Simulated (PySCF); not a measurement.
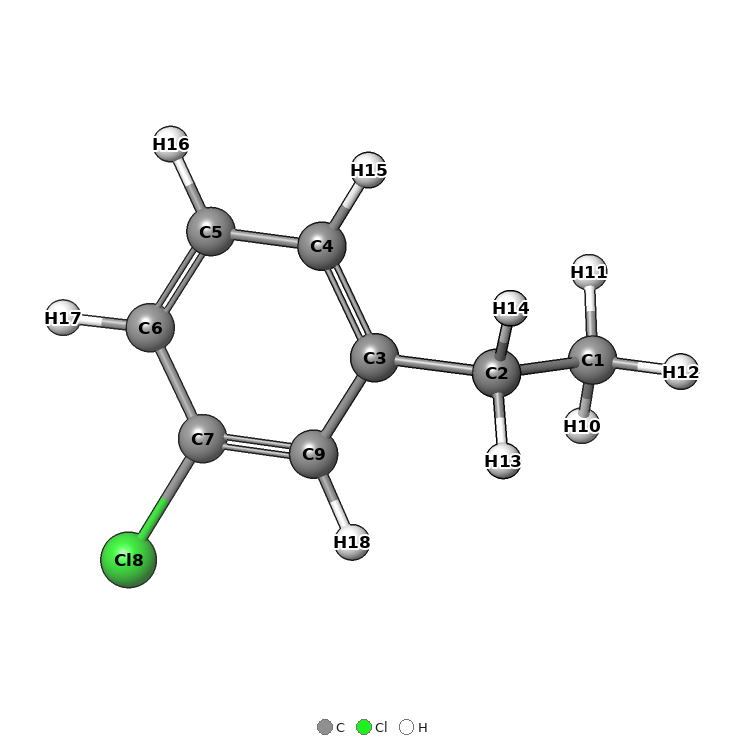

The geometry was computed by an optimisation with PBE0-D3(BJ)/def2-SVP. No frequency run is at hand to confirm it as a minimum. Method: delta-SCF UKS SCAN, pcX-2 on the ionised atom, pcseg-1 elsewhere, spin-free X2C (PySCF 2.14.0).

Give the core-electron binding energies (to vacuum; p and d levels without spin–orbit splitting) of C1 1s, C2 1s, C3 1s, C4 1s, C5 1s, C6 1s, C7 1s, Cl8 1s, Cl8 2p, C9 1s.

| atom | level | binding energy (eV) |
| --- | --- | --- |
| C1 | 1s | 290.6 |
| C2 | 1s | 290.8 |
| C3 | 1s | 290.5 |
| C4 | 1s | 290.1 |
| C5 | 1s | 290.4 |
| C6 | 1s | 290.3 |
| C7 | 1s | 291.7 |
| Cl8 | 1s | 2828.6 |
| Cl8 | 2p | 206.6 |
| C9 | 1s | 290.3 |

Cost: the PySCF run behind this (18 atoms in its input) took 6.2 min of wall time on one thread (processor not recorded).
